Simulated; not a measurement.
## Electronic structure of C₂H₇Al₂Cl in real space

```tsv
atom	x (Å)	y (Å)	z (Å)
Al	-1.3691	0.9403	-0.9103
C	-0.8999	-0.9861	-1.0241
Al	0.1073	-1.3976	0.5603
C	1.2734	0.1391	1.1189
Cl	0.9711	1.5602	-0.0330
H	-1.3532	1.8708	-2.1979
H	-2.2331	1.3603	0.3660
H	-1.7831	-1.6378	-1.1460
H	-0.2714	-1.1070	-1.9284
H	0.1112	-2.6496	1.5338
H	1.0555	0.5382	2.1218
H	2.3593	-0.0324	1.0631
```

Level of theory: RKS B3LYP-D4/def2-SVP.

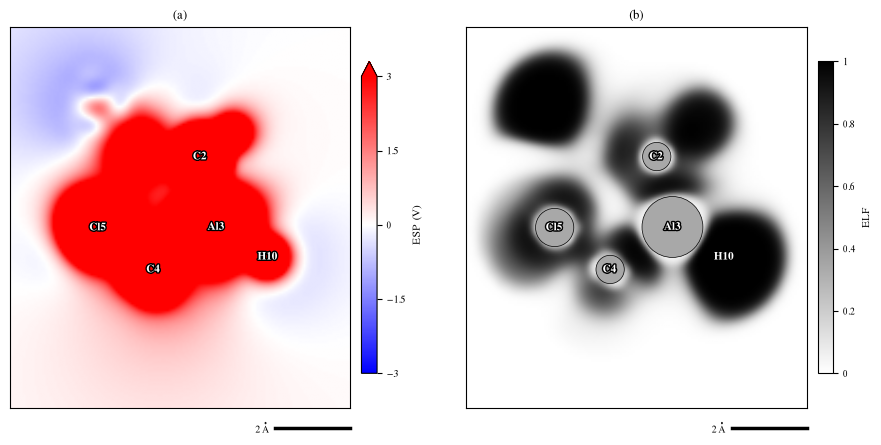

Figure 1. (a) molecular electrostatic potential; (b) electron localisation function on the plane of atoms C2, Al3 and C4. Grey discs cover the atomic cores in the ELF map.

Describe what can be read from this map.

Answer.
- Atoms in the plane: C, Al, Cl and H.
- C–Cl (1.85 Å): the ELF peaks at about 0.85 between the atoms: localised, covalent bonding.
- C–Al (1.92 Å): the ELF peaks at about 0.95 between the atoms (a shared but strongly polarised pair).
- C–Al (2.01 Å): the ELF peaks at about 1 between the atoms (a polar covalent bond).
- Al–H (1.59 Å): the ELF climbs to about 1 towards the hydrogen.
- The ELF also peaks beside Cl5, away from the bonds: lone-pair regions.
- In this plane, outside the dense part of the molecule, the potential is most negative (−1.1 V) near H6, which lies off the plane.

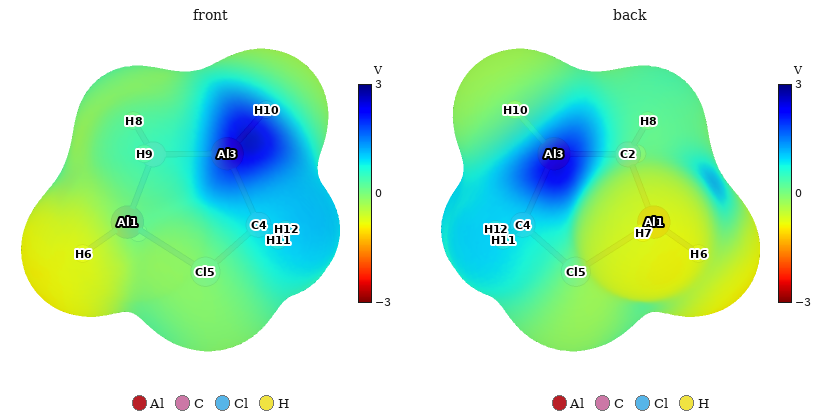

Figure 2. The electrostatic potential painted on the density surface at 0.001 e/bohr³, seen from the front and from behind; the colour scale runs from red (negative) to blue (positive).

Where is the surface potential most negative and most positive?

Answer. The most negative region (about −0.9 V, or −21 kcal/mol for a unit charge) lies over H6 and H7, the most positive (about +2.4 V, or +55 kcal/mol for a unit charge) over Al3.

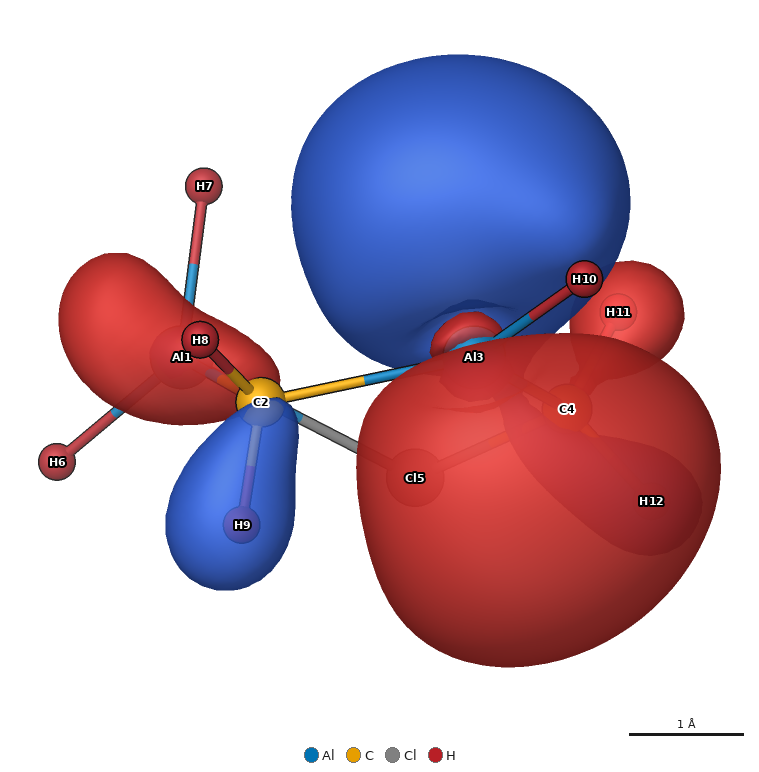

Figure 3. The LUMO at ±0.08 Å⁻³ᐟ² (blue and red are the two phases), seen from one side.

Describe this orbital and give its energy.

Answer. By Hirshfeld shares it lies mainly on Al3 (about 70 %). Its energy is −1.50 eV.

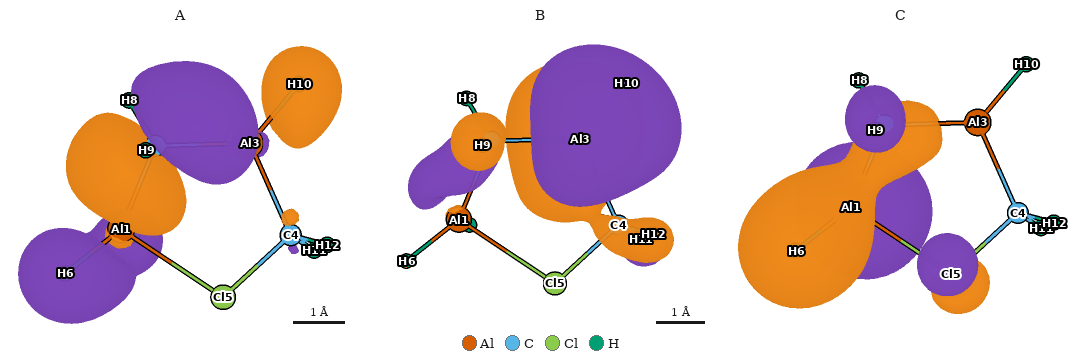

Figure 4. Three frontier orbitals at ±0.08 Å⁻³ᐟ² (orange and purple are the two phases), in no order.

Order the three orbitals by energy and name them.

Answer. C is the HOMO−1 (−7.45 eV). By Hirshfeld shares it lies mainly on H7 (about 35 %), Al1 (about 30 %) and H6 (about 20 %). A is the HOMO (−7.05 eV). By Hirshfeld shares it lies mainly on C2 (about 45 %), Al1 (about 20 %), Al3 (about 15 %) and H6 (about 10 %). B is the LUMO (−1.50 eV). It lies mainly on Al3 (about 70 %).

What is the HOMO–LUMO gap?

Answer. 5.55 eV between the orbital energies.

Timing: the B3LYP-D4/def2-SVP relaxation behind this (12 atoms in its input) took 62 s (wall time) on 2 threads of Intel Xeon Platinum 8581C (Emerald Rapids), with a peak memory of 0.3 GiB. Command: `dft run input.yaml --threads 2 --pin off --max-ram 3072MiB --backend cpu --events-out ev --progress --plain --runs-dir out`. The host was shared, and the program was a development build.
